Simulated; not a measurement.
# Single-point calculation of GdRh3B

The run: single-point calculation of GdRh3B (5 atoms in the cell). Method and program: DFT PBEsol, scalar-relativistic, plane waves, PAW, spin-polarised.

The structure was built on a prototype by a generator; it need not be a known phase. Figures and captions count atoms from 1; the log counts them from 0 in places.

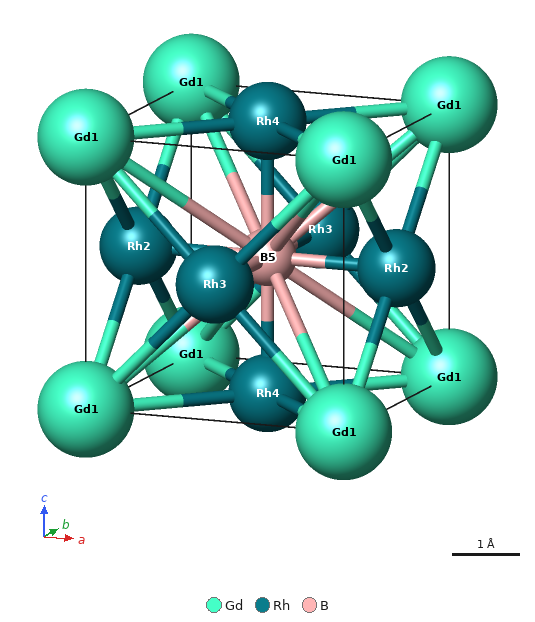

The input geometry (ball-and-stick view of the cell of the calculation, seen slightly off an axis; atoms are numbered from 1 in the order of the input). An atom can appear more than once, as a periodic image.

**The input**
```yaml
crystal:
  lattice:
    - [4.19689718, 0.0, 0.0]
    - [0.0, 4.19689718, 0.0]
    - [0.0, 0.0, 4.19689718]
  atoms:
    - { symbol: Gd, position: [0.0, 0.0, 0.0], spin: 7.0 }
    - { symbol: Rh, position: [0.0, 0.5, 0.5] }
    - { symbol: Rh, position: [0.5, 0.0, 0.5] }
    - { symbol: Rh, position: [0.5, 0.5, 0.0] }
    - { symbol: B, position: [0.5, 0.5, 0.5] }
basis:
  ecutwfc: 420
kpoints:
  mp_grid: { grid: [4, 4, 4] }
hamiltonian:
  xc: pbesol
scf:
  occupations: { method: gaussian, width: 0.1 }
  lower_state_search: "off"
output:
  forces: true
  stress: true
  eigenvalues: true
  populations: true
  hubbard: { sites: [{ species: Gd, l: f }] }
magnetization:
  spin_polarized: true
```

Run on 8 threads of Arm Neoverse V2, 24 GiB of memory available, shared host.

Run as:
```bash
dft run input.yaml --threads 8 --pin off --max-ram 14336MiB --backend cpu --events-out ev --progress --plain --runs-dir out
```

**What the program printed**
```
Gd: projections on atomic orbitals take those of the free atom [Kr 4d10] 4f7 5s2 5p6 5d1 6s2, of charge +0.00 (hamiltonian.pseudopotentials.projection_atoms); the dataset's partial waves leave at most 2.5e-4 of an orbital's norm unspanned inside its sphere
Engine: dft, aarch64-unknown-linux-gnu
Pseudopotentials: kind: paw
Pseudopotential: Gd, paw, valence charge 18, recommended cutoff 420 eV (normal), Gd.paw
Pseudopotential: Rh, paw, valence charge 17, recommended cutoff 420 eV (normal), Rh.paw
Pseudopotential: B, paw, valence charge 3, recommended cutoff 420 eV (normal), B.paw
Functional definition: PBEsol
  exchange = pbesol_x
  correlation = pbesol_c
Crystal: 5 atoms, lattice volume = 73.924 Å³
Basis set: ecut = 420 eV, 1419 PW (Γ), exchange–correlation on 60×60×60 points (8 copies of the dense FFT grid, shifted against one another)
Bands: 48, of which v1, the nominal top of the filled ones, is band 36 counted from 1 (35 counted from 0)
Symmetry: 48 space group operations
Space group: Pm-3m (ITA 221), of the structure as read, at distance tolerance 4.2e-5 Å
Magnetic group: BNS 221.92 (UNI 1594), of the structure as read, at distance tolerance 4.2e-5 Å
k-points: 10 of 64
Non-local potential: Gd, projectors of the file, l = 0: 3, l = 1: 2, l = 2: 2, l = 3: 3
Non-local potential: Rh, projectors of the file, l = 0: 3, l = 1: 2, l = 2: 2, l = 3: 1
Non-local potential: B, projectors of the file, l = 0: 2, l = 1: 2, l = 2: 1
PAW form: soft (Blöchl's): semilocal exchange-correlation on the pseudo side does not see the compensation charge
PAW frozen core: Gd, regenerated for the run's functional, and the local potential with it (the file was generated under x = pbe(κ = 0.804, μ = 0.2195149727645171), c = pbe(β = 0.06672455060314922))
PAW frozen core: Rh, regenerated for the run's functional, and the local potential with it (the file was generated under x = pbe(κ = 0.804, μ = 0.2195149727645171), c = pbe(β = 0.06672455060314922))
PAW frozen core: B, regenerated for the run's functional, and the local potential with it (the file was generated under x = pbe(κ = 0.804, μ = 0.2195149727645171), c = pbe(β = 0.06672455060314922))
PAW one-centre angular grid: Gd, 590 points (default); XC on 64 Gauss nodes
PAW one-centre angular grid: Rh, 590 points (default); XC on 64 Gauss nodes
PAW one-centre angular grid: B, 110 points (default); XC on 64 Gauss nodes
Initial density: superposition of atomic densities (chi_scale 0.1, normalization cell, long waves kept (reshape's long-wave potential 0.00 eV rms))
Starting moments: Σ|m| = 7 μB on 1 of 5 sites
Initial wavefunctions: pseudopotential atomic-orbital guess
Functional: x = pbesol(κ = 0.804, μ = 0.12345679012345678), c = pbesol(β = 0.046)
SCF iter   1: F=—  HF=-28417.417449 eV  |F-HF|=—  |Δ(HF+E_count)|=         —  Δρ=5.51e-1 (↑2.46e-1 ↓5.51e-1)  dr2=6.15e2  dr2_m=2.35e1  M=1.306 μB ∫|m|=1.382 μB  β_m=0.03  ethr=3.10e-3  ⟨swp⟩=5.9  Hψ=3150  notcnv=0
Mixer restart at iter 1: flushing history
preconditioner: auto → Kerker (q_TF=auto, 2.716 Å⁻¹)  [metal: Δε(μ)=0.062 eV  Ē_g=8.372 eV  σ=0.100 eV  W_gap=0.34  n_scr=26 (ndim 8)  ℏωp=29.3 eV  f_vac=0.000  D(μ)=6.33/eV (n_scr^D=80)]
spin=Collinear: Kerker preconditioning applied to the charge; magnetization (m = ρ↑ − ρ↓) channel mixes plain (no charge-response kernel on spin).
SCF iter   2: F=—  HF=-28406.260557 eV  |F-HF|=—  |Δ(HF+E_count)|=    1.12e1  Δρ=2.00e-1 (↑2.00e-1 ↓1.69e-1)  dr2=1.37e2  dr2_m=3.36e0  M=5.231 μB ∫|m|=5.244 μB  β_m=0.07  ethr=3.10e-3  ⟨swp⟩=2.6  Hψ=1614  notcnv=0  defer=74
Mixer restart at iter 2: flushing history
SCF iter   3: F=—  HF=-28402.983563 eV  |F-HF|=—  |Δ(HF+E_count)|=    3.28e0  Δρ=2.08e-1 (↑1.58e-1 ↓2.08e-1)  dr2=2.14e1  dr2_m=1.87e1  M=7.029 μB ∫|m|=7.487 μB  β_m=0.20  ethr=3.10e-3  ⟨swp⟩=3.5  Hψ=1751  notcnv=0  defer=49
Mixer restart at iter 3: flushing history
SCF iter   4: F=—  HF=-28401.632303 eV  |F-HF|=—  |Δ(HF+E_count)|=    1.35e0  Δρ=1.73e-1 (↑1.30e-1 ↓1.73e-1)  dr2=1.70e1  dr2_m=1.25e1  M=7.007 μB ∫|m|=7.403 μB  β_m=0.33  ethr=3.10e-3  ⟨swp⟩=2.0  Hψ=1273  notcnv=0  defer=52
Mixer restart at iter 4: flushing history
SCF iter   5: F=—  HF=-28399.792653 eV  |F-HF|=—  |Δ(HF+E_count)|=    1.84e0  Δρ=1.27e-1 (↑9.29e-2 ↓1.27e-1)  dr2=1.13e1  dr2_m=6.07e0  M=6.981 μB ∫|m|=7.298 μB  β_m=0.58  ethr=3.10e-3  ⟨swp⟩=2.3  Hψ=1512  notcnv=0  defer=52
Mixer restart at iter 5: flushing history
SCF iter   6: F=—  HF=-28397.856057 eV  |F-HF|=—  |Δ(HF+E_count)|=    1.94e0  Δρ=6.99e-2 (↑4.73e-2 ↓6.99e-2)  dr2=4.80e0  dr2_m=1.41e0  M=7.039 μB ∫|m|=7.223 μB  β_m=1.00  ethr=3.10e-3  ⟨swp⟩=2.1  Hψ=1737  notcnv=0  defer=62
SCF iter   7: F=—  HF=-28397.570533 eV  |F-HF|=—  |Δ(HF+E_count)|=   2.86e-1  Δρ=1.55e-2 (↑9.05e-3 ↓1.55e-2)  dr2=1.45e-1  dr2_m=2.95e-2  M=6.972 μB ∫|m|=7.114 μB  β_m=0.30  ethr=3.10e-3  ⟨swp⟩=2.6  Hψ=1593  notcnv=0  defer=66
Mixer restart at iter 7: flushing history
spin-set hold released at iteration 7 (site moments contracting): the magnetisation degrees of freedom join the quasi-Newton model from the next iteration; the mixer history was flushed
SCF iter   8: F=—  HF=-28399.188663 eV  |F-HF|=—  |Δ(HF+E_count)|=    1.62e0  Δρ=1.11e-2 (↑6.69e-3 ↓1.11e-2)  dr2=8.07e-2  dr2_m=1.44e-2  M=6.972 μB ∫|m|=7.109 μB  β_m=0.65  ethr=2.01e-4  ⟨swp⟩=2.0  Hψ=1578  notcnv=0  defer=64
SCF iter   9: F=—  HF=-28400.695367 eV  |F-HF|=—  |Δ(HF+E_count)|=    1.51e0  Δρ=3.86e-3 (↑3.86e-3 ↓2.62e-3)  dr2=3.11e-2  dr2_m=6.32e-4  M=6.973 μB ∫|m|=7.112 μB  β_m=0.60  ethr=1.12e-4  ⟨swp⟩=2.5  Hψ=1869  notcnv=0  defer=64
SCF iter  10: F=—  HF=-28400.686886 eV  |F-HF|=—  |Δ(HF+E_count)|=   8.48e-3  Δρ=9.98e-4 (↑8.72e-4 ↓9.98e-4)  dr2=2.12e-3  dr2_m=1.06e-4  M=6.973 μB ∫|m|=7.094 μB  β_m=0.67  ethr=4.31e-5  ⟨swp⟩=2.2  Hψ=1454  notcnv=0  defer=64
SCF iter  11: F=—  HF=-28400.685113 eV  |F-HF|=—  |Δ(HF+E_count)|=   1.77e-3  Δρ=6.22e-4 (↑6.22e-4 ↓4.61e-4)  dr2=1.11e-3  dr2_m=2.57e-5  M=6.974 μB ∫|m|=7.092 μB  β_m=0.70  ethr=2.94e-6  ⟨swp⟩=2.0  Hψ=1569  notcnv=0  defer=64
SCF iter  12: F=—  HF=-28400.684965 eV  |F-HF|=—  |Δ(HF+E_count)|=   1.48e-4  Δρ=2.54e-4 (↑2.32e-4 ↓2.54e-4)  dr2=1.48e-4  dr2_m=1.39e-5  M=6.975 μB ∫|m|=7.086 μB  β_m=0.79  ethr=1.55e-6  ⟨swp⟩=2.0  Hψ=1279  notcnv=0  defer=64
SCF iter  13: F=—  HF=-28400.684982 eV  |F-HF|=—  |Δ(HF+E_count)|=   1.67e-5  Δρ=1.30e-4 (↑1.09e-4 ↓1.30e-4)  dr2=1.83e-5  dr2_m=2.92e-6  M=6.975 μB ∫|m|=7.083 μB  β_m=0.90  ethr=2.05e-7  ⟨swp⟩=2.0  Hψ=1414  notcnv=0  defer=64
SCF iter  14: F=—  HF=-28400.684991 eV  |F-HF|=—  |Δ(HF+E_count)|=   8.95e-6  Δρ=2.21e-5 (↑2.03e-5 ↓2.21e-5)  dr2=5.08e-7  dr2_m=1.72e-7  M=6.976 μB ∫|m|=7.080 μB  β_m=0.95  ethr=2.54e-8  ⟨swp⟩=2.1  Hψ=1392  notcnv=0  defer=64
SCF iter  15: F=-28400.684991 eV  HF=-28400.684991 eV  |F-HF|=7.83e-9  |Δ(HF+E_count)|=   1.49e-7  Δρ=7.53e-6 (↑6.42e-6 ↓7.53e-6)  dr2=4.97e-8  dr2_m=2.31e-8  M=6.976 μB ∫|m|=7.080 μB  ethr=1.39e-10  ⟨swp⟩=10.3  Hψ=4644  notcnv=0
SCF 1 converged in 15 iterations: F = -28400.684991 eV  dr2 = 4.97e-8
  greatest PAW one-centre occupation: 1.000 electrons in one spin orbital (limit 2), on the Rh atom at site 1 (counted from 0), in its partial waves of l = 0
```

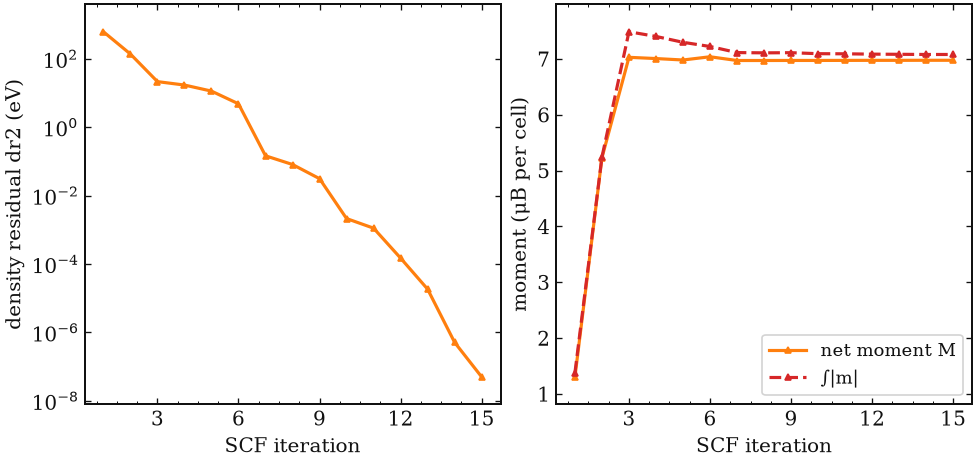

Convergence of the self-consistent field: density residual dr2 and magnetic moment against the SCF iteration. The residual falls at every step. The net moment goes from 1.3 to 7.0 μB per cell.

```
SCF converged after 15 iterations
Magnetization: 6.9764 μB (39.4882 up, 32.5118 down)
Absolute magnetization: 7.0800 μB (∫|ρ↑−ρ↓|, with the PAW one-centre terms)
Spin contamination: 0.0636 ħ² per cell (⟨S²⟩ above its minimum at these occupations)
Per-site moments (μB) at R_I (Å): [(6.938949230563338, 1.224157463067288), (-0.014896708584566027, 0.8656100433749999), (-0.014896708584565663, 0.8656100433749999), (-0.014896708584564485, 0.8656100433749999), (0.0003592515935086438, 0.8656100433749999)]
Free energy (F): -28400.684991 eV
Harris-Foulkes:  -28400.684991 eV  (|F-HF|=7.83e-9)
Internal energy: -28400.675250 eV  (E = F + TS)
E sigma→0 (E₀):  -28400.680121 eV
Entropy (-TS):   -0.009741 eV (-1.948 meV/atom)
Fermi energy:    18.323441 eV
--- Per-component energies (eV) ---
  E_band       = -302.008415
  E_kinetic    = 2177.852071
  E_local      = -7049.311629  (includes V_loc(G=0)·N_el)
  E_nonlocal   = 1376.980618
  E_hartree    = 2623.911935
  E_xc         = -927.347174
  E_vxc        = -1126.882364  (∫ρ·V_xc dr)
  E_paw        = -16996.852671  (= ΣΔE_a)
  E_vpaw       = -928.482643  (= ΣTr[D̂ρ^β])
  E_aug_tail   = 0.002474  (compensation charges beyond the density's cutoff)
  E_ewald      = -9607.415356
  E_core_change = 1.504481  (= ΣΔE_core)
  E_smearing   = -0.009741  (= −TS)
  E_closure    = -0.000000  (closes the sum)
  Σ components = -28400.684991   (vs F -28400.684991, Δ=0.00e0)
--- Forces (eV/Å), atoms counted from 1 ---
  atom   1  Gd    -0.00000000     0.00000000     0.00000000
  atom   2  Rh     0.00000000     0.00000000     0.00000000
  atom   3  Rh    -0.00000000    -0.00000000    -0.00000000
  atom   4  Rh     0.00000000    -0.00000000     0.00000000
  atom   5  B      0.00000000     0.00000000     0.00000000
  max |Σ_I F_I| component: 6.63e-29 eV/Å
--- Stress (GPa, compression-positive) ---
       -4.858594       0.000000       0.000000
        0.000000      -4.858594       0.000000
        0.000000       0.000000      -4.858594
  P = ⅓ Tr σ = -4.8586 GPa (-48.586 kbar)
--- Band table (eV; the first three rows and the last of 20) ---
  k-point 0 ↑: bands = ["-59.6780", "-59.6454", "-59.6454", "-27.9233", "-27.9233", "-27.9233", "-27.4517", "-27.4517", "-27.4517", "-27.4432", "-27.4432", "-27.4432", "-25.5948", "-3.0502", "-3.0502", "-3.0502", "8.3774", "13.1656", "14.0433", "14.0433", "14.0433", "14.0534", "14.0534", "14.8709", "14.8709", "14.8709", "14.8714", "14.8714", "14.8714", "14.8760", "16.5426", "16.5426", "16.5426", "17.1160", "17.1160", "17.7506", "17.7506", "17.7506", "18.6177", "18.6236", "18.6236", "18.6236", "22.0037", "22.0037", "24.4939", "24.4939", "24.4939", "26.3134"]
  k-point 1 ↑: bands = ["-59.6739", "-59.6496", "-59.6454", "-27.9183", "-27.9183", "-27.9133", "-27.4690", "-27.4540", "-27.4540", "-27.4460", "-27.4460", "-27.4441", "-25.5852", "-3.1218", "-3.0582", "-3.0582", "8.8374", "13.6815", "14.1799", "14.2791", "14.2791", "14.3666", "14.4778", "14.8465", "14.8465", "14.8619", "14.8698", "14.8698", "14.8910", "14.9525", "15.1001", "16.2490", "16.4559", "16.4559", "16.9833", "16.9833", "17.1611", "17.8480", "18.2104", "18.6247", "19.7571", "19.7571", "21.7554", "22.6056", "22.7759", "22.7759", "24.3438", "25.5368"]
  k-point 2 ↑: bands = ["-59.6671", "-59.6564", "-59.6454", "-27.9131", "-27.9131", "-27.9025", "-27.4869", "-27.4579", "-27.4579", "-27.4472", "-27.4472", "-27.4451", "-25.5757", "-3.1919", "-3.0661", "-3.0661", "9.4863", "13.2824", "14.3184", "14.5872", "14.6902", "14.7173", "14.7173", "14.7728", "14.7963", "14.7963", "14.8299", "14.8299", "15.1488", "15.2192", "15.2513", "15.7341", "15.7341", "15.8344", "17.0365", "17.1290", "17.3134", "17.3134", "17.6392", "18.6257", "20.1026", "20.1026", "21.4747", "22.0283", "22.0283", "22.5644", "24.2143", "25.5028"]
  k-point 9 ↓: bands = ["-59.6694", "-59.6694", "-59.6694", "-28.0914", "-27.8275", "-27.8275", "-27.5523", "-27.5523", "-27.5523", "-27.3930", "-27.3930", "-27.3930", "-22.5512", "-0.9585", "-0.9585", "-0.9585", "11.9915", "11.9915", "11.9915", "12.4782", "14.6696", "15.4808", "15.4808", "15.4808", "15.9675", "15.9675", "15.9675", "17.1168", "17.1168", "18.4487", "18.4487", "18.4487", "19.8448", "19.8448", "19.8448", "20.0240", "20.0240", "20.0240", "20.0354", "20.6268", "20.6268", "20.6268", "20.6414", "20.6414", "20.6414", "25.0288", "25.0288", "26.8410"]
--- Löwdin populations: 5 sites ---
  site symbol       q [e]    m [muB]
     0     Gd     17.8434     7.0201
     1     Rh     16.7497    -0.0129
     2     Rh     16.7497    -0.0129
     3     Rh     16.7497    -0.0129
     4      B      3.6827    -0.0027
  spilling = 0.003123 (of n_electrons = 72.000000)
--- Occupation matrices: 1 shell (Löwdin-built; ε = 2.00e-2, provisional) ---
  Gd0 f_4F: site group Oh (m-3m)
  Gd0 f_4F up     Tr n = 6.9959  λ = 0.999 0.999 0.999 1.000 1.000 1.000 1.000  [7× z3 0.14 (T1u 0.43) T1u(0.43)]
  Gd0 f_4F dn     Tr n = 0.1321  λ = 0.008 0.016 0.016 0.016 0.025 0.025 0.025  [7× z3 0.14 (T1u 0.43) T1u(0.43)]
  Tr n, λ and their labels are of the run-group-symmetrised matrices; stabiliser: 48 of 96 elements of G0×{1,Θ} (closed), max defect 4.1e-15 at τ = 4.2e-3
```

**File populations.tsv**
```
# site	symbol	l	j	q_up	q_dn
# orbitals = lowdin
# n_electrons = 72.000000
# spilling = 0.003123
# projection_atom_Gd: [Kr 4d10] 4f7 5s2 5p6 5d1 6s2
0	Gd	0_5S	-	0.979135	0.982306
0	Gd	0_6S	-	0.334465	0.318604
0	Gd	1_5P	-	2.987968	2.979185
0	Gd	2_5D	-	1.134323	0.999476
0	Gd	3_4F	-	6.995895	0.132088
1	Rh	0_4S	-	0.988097	0.987978
1	Rh	0_5S	-	0.273385	0.273420
1	Rh	1_4P	-	2.987598	2.987123
1	Rh	2_4D	-	4.119317	4.132734
2	Rh	0_4S	-	0.988097	0.987978
2	Rh	0_5S	-	0.273385	0.273420
2	Rh	1_4P	-	2.987598	2.987123
2	Rh	2_4D	-	4.119317	4.132734
3	Rh	0_4S	-	0.988097	0.987978
3	Rh	0_5S	-	0.273385	0.273420
3	Rh	1_4P	-	2.987598	2.987123
3	Rh	2_4D	-	4.119317	4.132734
4	B	0_2S	-	0.538354	0.540709
4	B	1_2P	-	1.301650	1.302022
```

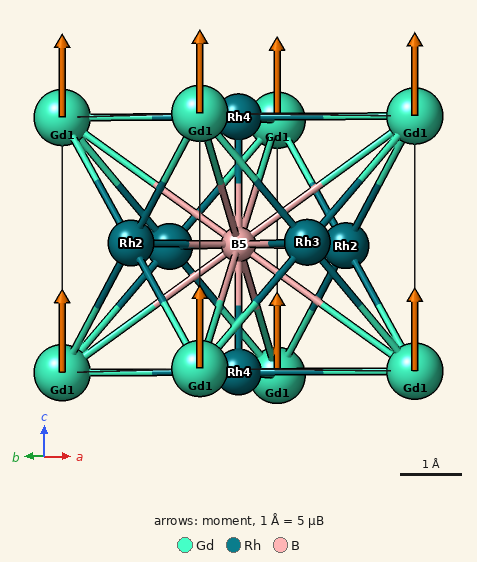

Magnetic moments of the sites as orange arrows (ball-and-stick view of the cell of the calculation, seen at an oblique angle; atoms are numbered from 1 in the order of the input); small moments hardly show. The run is collinear, so the axis drawn is arbitrary. Site moments: Gd1 (6.94 μB). They are counted near the atoms and needn't add up to the moment of the cell.

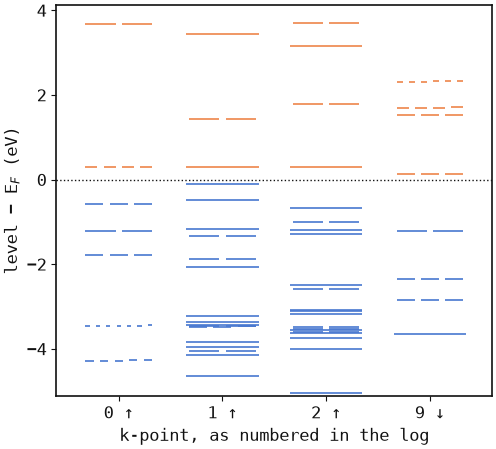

Kohn–Sham levels near the Fermi level (dotted) at the few k-points that the log prints; levels within 0.02 eV of each other stand side by side. The system is metallic on the full mesh.

**Results in brief**

- outcome: converged
- space group (tolerance 0.01 Å): Pm-3m (221)
- electrons treated: 72
- free energy: −28400.6850 eV
- Fermi energy: 18.323 eV
- gap on the k-point mesh: none (metallic)
- net moment of the cell: 6.98 μB
- integrated absolute moment: 7.08 μB
- pressure: −4.86 GPa
- largest force (length of the vector): under 0.001 eV/Å
- wall time: 1.5 s (CPU time 8.8 s)
- peak memory: 0.49 GiB

**Notes**

The electronic state found may not be the lowest one.
